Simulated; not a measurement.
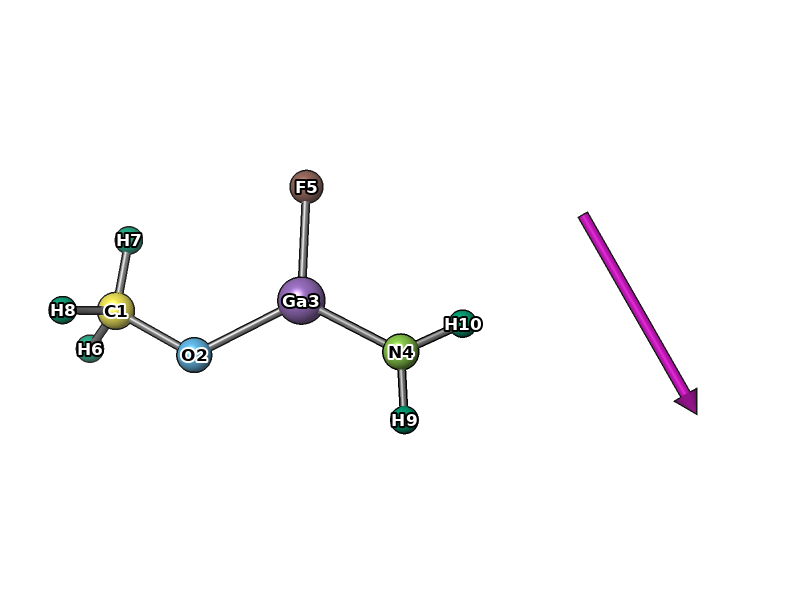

The arrow beside the molecule shows the direction of the dipole moment, from the negative to the positive end (its length means nothing). The geometry was computed by an optimisation with PBE0-D4/def2-TZVP. No frequency run is at hand to confirm it as a minimum. Properties computed with RKS ωB97M-V/def2-TZVPP.

Question: Estimate the dipole moment.

Answer: 1.65 D; it points from the side of H7 to the side of H9 (the outermost atoms at the two ends).

Time and hardware: the wB97M-V/def2-TZVPP single point behind this (10 atoms in its input) took 14 s (wall time) on 2 threads of AMD EPYC 7R13. The host was shared, so the time is rough. The program was a development build.
